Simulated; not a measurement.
# BHClF: nudged elastic band

System: BHClF.
Method: RKS B3LYP/def2-SVP.

One setting was made poor on purpose. It belongs to a series of runs on one base structure; here: band between the two ends. Figures and captions count atoms from 1; the log counts them from 0 in places.

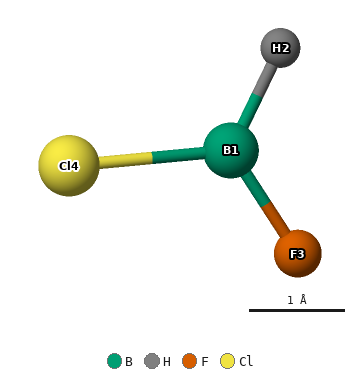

Figure 1. The starting structure (ball-and-stick view, seen at a tilt; atoms are numbered from 1 in the order of the input).

## Key numbers

```tsv
quantity	value
outcome	converged
highest image above the start	4.840 eV
highest image above the end	0.433 eV
hardware	1 thread of Arm Neoverse V1, 24 GiB of memory available, shared host
wall time	70 s
peak memory	0.098 GiB
```

## Notes

A deliberately poor setting: loose force. Whether the highest image is a saddle point, and of what order, was not checked.

## Input
```yaml
crystal:
  periodic: [false, false, false]
  atoms:
    - { symbol: B, position_ang: [0.252777, 0.0, 0.187638] }
    - { symbol: H, position_ang: [0.217389, 0.0, 1.387322] }
    - { symbol: F, position_ang: [1.408786, 0.0, -0.438093] }
    - { symbol: Cl, position_ang: [-1.222951, 0.0, -0.758068] }
basis:
  gaussian: { orbitals: def2-SVP }
hamiltonian:
  xc: b3lyp
neb:
  order_check: false
  images: 7
  f_tol: 0.5
  max_iterations: 60
  final_atoms:
    - { symbol: B, position_ang: [-0.60409501, -0.00115175, -0.20217985] }
    - { symbol: H, position_ang: [1.27624914, 0.00044794, 0.54978444] }
    - { symbol: F, position_ang: [2.15699611, 0.00040068, 0.88511348] }
    - { symbol: Cl, position_ang: [-2.17314925, 0.00030313, -0.85391907] }
  initial_path:
    images:
      - { positions_ang: [[0.252777, 0.0, 0.187638], [0.217389, 0.0, 1.387322], [1.408786, 0.0, -0.438093], [-1.222951, 0.0, -0.758068]] }
      - { positions_ang: [[0.18963384, 0.0, 0.14064029], [0.35078915, 0.0, 1.33285774], [1.4349391, 0.0, -0.29269409], [-1.31936108, 0.0, -0.80200495]] }
      - { positions_ang: [[0.12649067, 0.0, 0.09364259], [0.4841893, 0.0, 1.27839348], [1.46109219, 0.0, -0.14729517], [-1.41577117, 0.0, -0.84594189]] }
      - { positions_ang: [[0.06334751, 0.0, 0.04664488], [0.61758945, 0.0, 1.22392922], [1.48724529, 0.0, -0.00189626], [-1.51218125, 0.0, -0.88987884]] }
      - { positions_ang: [[0.00020435, 0.0, -0.00035282], [0.7509896, 0.0, 1.16946495], [1.51339839, 0.0, 0.14350266], [-1.60859133, 0.0, -0.93381579]] }
      - { positions_ang: [[-0.15087049, -0.00028794, -0.05080958], [0.88230449, 0.00011199, 1.01454482], [1.67429782, 0.00010017, 0.32890536], [-1.74973081, 7.578e-05, -0.91384161]] }
      - { positions_ang: [[-0.30194533, -0.00057588, -0.10126634], [1.01361937, 0.00022397, 0.8596247], [1.83519725, 0.00020034, 0.51430807], [-1.89087029, 0.00015156, -0.89386743]] }
      - { positions_ang: [[-0.45302017, -0.00086381, -0.15172309], [1.14493426, 0.00033596, 0.70470457], [1.99609668, 0.00030051, 0.69971078], [-2.03200977, 0.00022735, -0.87389325]] }
      - { positions_ang: [[-0.60409501, -0.00115175, -0.20217985], [1.27624914, 0.00044794, 0.54978444], [2.15699611, 0.00040068, 0.88511348], [-2.17314925, 0.00030313, -0.85391907]] }
```

Launch command:
```bash
dft run input.yaml --threads 1 --pin off --max-ram 2048MiB --backend cpu --events-out ev --progress --plain --runs-dir out
```

## Log
```
Engine: dft, aarch64-unknown-linux-gnu
Functional definition: B3LYP
  parameter a0 = 0.2
  parameter ax = 0.72
  parameter ac = 0.81
  exchange = (1 - a0 - ax)*slater_x + ax*b88_x + a0*exact_x
  correlation = (1 - ac)*vwn_rpa_c + ac*lyp_c
529 factors; integrals over basis functions are off by at most 4.6e-4 eV
mean field evaluation 1: about -15927.5382 eV, gradient 2.4e1 eV
mean field evaluation 2: about -15926.3643 eV, gradient 3.8e1 eV
mean field evaluation 4: about -15928.4976 eV, gradient 5.6e-1 eV
mean field evaluation 8: about -15928.4995 eV, gradient 5.0e-3 eV
mean field -15928.49945731 eV, -585.3615583315 hartree, gradient 3.1e-5 eV, S^2 0.000000; 0 other end points of the search recorded, 0 dependent functions left out
the calculation of the forces begins
reference -15928.49962673 eV, -585.3615645575 hartree; 16, 16 occupied and 35, 35 virtual orbitals, 529 factors
529 factors; integrals over basis functions are off by at most 1.2e-3 eV
mean field evaluation 16: about -15920.6969 eV, gradient 4.8e1 eV
mean field -15924.09315843 eV, -585.1996298343 hartree, gradient 1.2e-5 eV, S^2 0.000000; 0 other end points of the search recorded, 0 dependent functions left out
[... from here on the field's lines of each further geometry are left out, up to the last ...]
NEB iter   1: max|band force component| = 6.783e0 eV/Å  barrier→ = 6.2249 eV  barrier← = 1.8186 eV  Δτ_max = 0.1989 Å  (213 SCF iters)
NEB iter   2: max|band force component| = 2.818e0 eV/Å  barrier→ = 5.5308 eV  barrier← = 1.1245 eV  Δτ_max = 0.1964 Å  (189 SCF iters)
NEB iter   3: max|band force component| = 2.384e0 eV/Å  barrier→ = 5.1334 eV  barrier← = 0.7271 eV  Δτ_max = 0.1921 Å  (186 SCF iters)
NEB iter   4: max|band force component| = 2.091e0 eV/Å  barrier→ = 5.0553 eV  barrier← = 0.6490 eV  Δτ_max = 0.2000 Å  (198 SCF iters)
NEB iter   5: max|band force component| = 1.190e1 eV/Å  barrier→ = 6.4126 eV  barrier← = 2.0063 eV  Δτ_max = 0.1021 Å  (196 SCF iters)
NEB iter   6: max|band force component| = 5.997e0 eV/Å  barrier→ = 5.0747 eV  barrier← = 0.6684 eV  Δτ_max = 0.1700 Å  (185 SCF iters)
NEB iter   7: max|band force component| = 5.596e0 eV/Å  barrier→ = 4.9288 eV  barrier← = 0.5225 eV  Δτ_max = 0.1158 Å  (188 SCF iters)
NEB iter   8: max|band force component| = 2.009e0 eV/Å  barrier→ = 4.8762 eV  barrier← = 0.4699 eV  Δτ_max = 0.0865 Å  (178 SCF iters)
the calculation of the forces begins
reference -15924.08529630 eV, -585.1993409063 hartree; 16, 16 occupied and 35, 35 virtual orbitals, 530 factors
529 factors; integrals over basis functions are off by at most 1.2e-3 eV
mean field evaluation 608: about -15921.2844 eV, gradient 3.5e1 eV
mean field -15923.65973967 eV, -585.1837019886 hartree, gradient 9.0e-6 eV, S^2 0.000000; 1 other end points of the search recorded, 0 dependent functions left out
the calculation of the forces begins
reference -15923.65991623 eV, -585.1837084771 hartree; 16, 16 occupied and 35, 35 virtual orbitals, 529 factors
NEB iter   9: max|band force component| = 4.777e-1 eV/Å  barrier→ = 4.8397 eV  barrier← = 0.4334 eV  CI = image 3  Δτ_max = 0.0000 Å  (348 SCF iters)
```

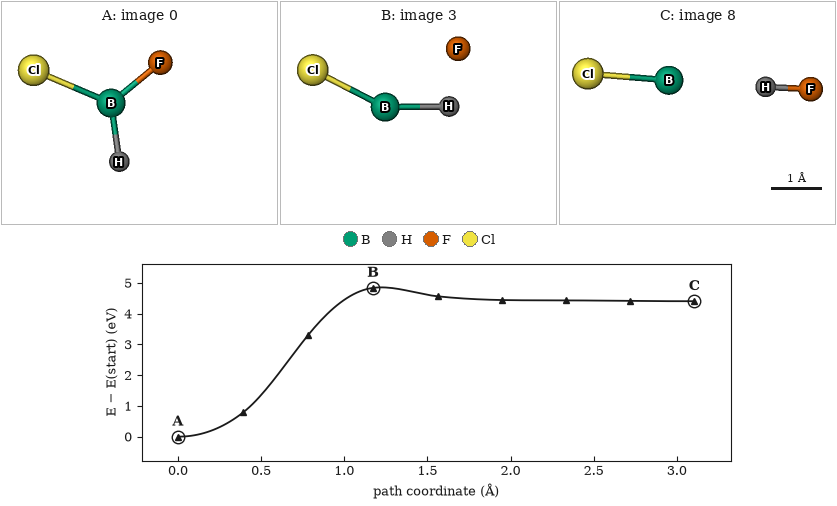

Figure 2. Images of the last band (counted from 0; ball-and-stick, seen at a tilt) above the energy along the path; the line is a cubic interpolation that uses the forces. The highest image is number 3, 4.840 eV above the start and 0.433 eV above the end (the climbing image); the end lies 4.406 eV above the start. The path is 3.11 Å long. The band converged in 9 iterations.

```
Total energy: -15923.65991623 eV, -585.1837084771 hartree
Atom 0 at    -0.355844    -0.000085     0.374616 Å, force     0.379473     0.000015    -0.008643 eV/Å
Atom 1 at     0.836923    -0.000079     0.975211 Å, force    -0.231189    -0.000058     0.335301 eV/Å
Atom 2 at     1.536649     0.000137     0.017268 Å, force    -0.275816     0.000022    -0.325223 eV/Å
Atom 3 at    -1.361727     0.000027    -0.988296 Å, force     0.127531     0.000021    -0.001436 eV/Å
Dipole moment:    -0.436541    -0.000021    -0.124170 e Å
this run last wrote the band of iteration 9 to [file]
```

## The last band as extended XYZ (Å, eV, eV/Å)
```
4
Properties=species:S:1:pos:R:3:forces:R:3 image=0 energy=-15928.49946
B     0.2528    0.0000    0.1876    0.0180   0.0000  -0.0013
H     0.2174    0.0000    1.3873    0.0002   0.0000  -0.0040
F     1.4088    0.0000   -0.4381   -0.0139   0.0000   0.0078
Cl   -1.2230    0.0000   -0.7581   -0.0043   0.0000  -0.0026
4
Properties=species:S:1:pos:R:3:forces:R:3 image=1 energy=-15927.71217
B     0.0963    0.0001    0.2098    2.4832  -0.0016  -0.7719
H     0.4861   -0.0001    1.3207   -2.2736   0.0005   1.8369
F     1.3591    0.0000   -0.2667   -0.6754   0.0006  -1.8535
Cl   -1.2855    0.0000   -0.8850    0.4658   0.0004   0.7884
4
Properties=species:S:1:pos:R:3:forces:R:3 image=2 energy=-15925.19343
B    -0.1190    0.0000    0.2824    4.0457   0.0002  -1.5072
H     0.6913    0.0000    1.1580   -2.5654  -0.0002   3.1875
F     1.4208    0.0000   -0.1151   -1.9312   0.0001  -2.4157
Cl   -1.3372    0.0000   -0.9465    0.4509   0.0000   0.7355
4
Properties=species:S:1:pos:R:3:forces:R:3 image=3 energy=-15923.65974
B    -0.3558   -0.0001    0.3746    0.3795   0.0000  -0.0086
H     0.8369   -0.0001    0.9752   -0.2312  -0.0001   0.3353
F     1.5366    0.0001    0.0173   -0.2758   0.0000  -0.3252
Cl   -1.3617    0.0000   -0.9883    0.1275   0.0000  -0.0014
4
Properties=species:S:1:pos:R:3:forces:R:3 image=4 energy=-15923.93488
B    -0.6070   -0.0002    0.4371   -0.5681  -0.0002   0.1073
H     0.9933   -0.0001    0.8448    0.2578   0.0000   0.1902
F     1.6726    0.0003    0.1543    0.4579   0.0001  -0.1122
Cl   -1.4029    0.0001   -1.0575   -0.1475   0.0000  -0.1853
4
Properties=species:S:1:pos:R:3:forces:R:3 image=5 energy=-15924.05527
B    -0.7280   -0.0003    0.3488   -0.0211  -0.0002   0.0951
H     1.0909   -0.0002    0.8169    0.1021   0.0002   0.0372
F     1.8969    0.0004    0.3140    0.0402  -0.0001   0.0111
Cl   -1.6038    0.0000   -1.1008   -0.1213   0.0001  -0.1433
4
Properties=species:S:1:pos:R:3:forces:R:3 image=6 energy=-15924.06613
B    -0.7497    0.0000    0.1930    0.3778  -0.0007   0.3489
H     1.1618   -0.0008    0.7725    0.0607   0.0011   0.0183
F     2.0699    0.0009    0.5111   -0.0845  -0.0007   0.0090
Cl   -1.8260   -0.0001   -1.0979   -0.3540   0.0003  -0.3762
4
Properties=species:S:1:pos:R:3:forces:R:3 image=7 energy=-15924.08512
B    -0.6709   -0.0007   -0.0070    0.0088   0.0000  -0.0192
H     1.2135   -0.0003    0.7036    0.0097   0.0001  -0.0072
F     2.1560    0.0008    0.6914    0.0009  -0.0001   0.0183
Cl   -2.0426    0.0002   -1.0092   -0.0194   0.0000   0.0082
4
Properties=species:S:1:pos:R:3:forces:R:3 image=8 energy=-15924.09316
B    -0.6041   -0.0012   -0.2022   -0.0143   0.0010  -0.0089
H     1.2762    0.0004    0.5498    0.0232  -0.0009   0.0099
F     2.1570    0.0004    0.8851   -0.0231   0.0004  -0.0086
Cl   -2.1731    0.0003   -0.8539    0.0141  -0.0005   0.0076
```
